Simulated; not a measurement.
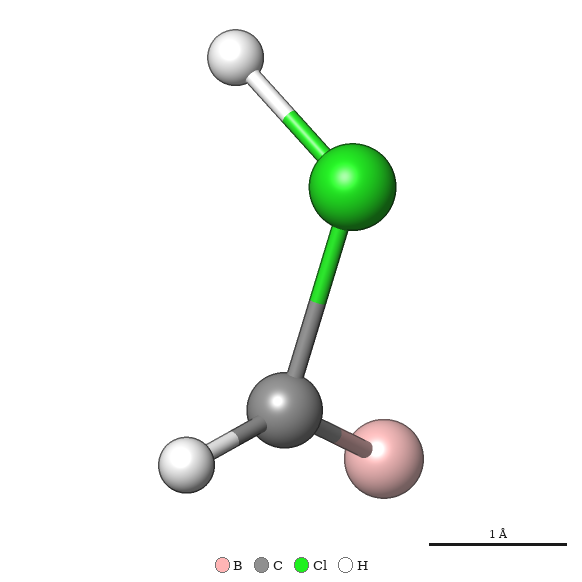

The picture shows a molecular structure as a ball-and-stick model.

The geometry was computed by an optimisation with PBE-D4/def2-SVP. No frequency run is at hand to confirm it as a minimum.

> What is the molecular formula?

CH₂BCl, 5 atoms: 1 carbon, 2 hydrogen, 1 boron and 1 chlorine.

> How many sets of symmetry-equivalent atoms are there?

5: 1 B, 1 C, 1 Cl, 1 H, 1 H.

Run time: the calculation behind this (5 atoms in its input) took 12 s of wall time on 2 threads of Arm Neoverse V2. The host was shared, and the program was a development build.
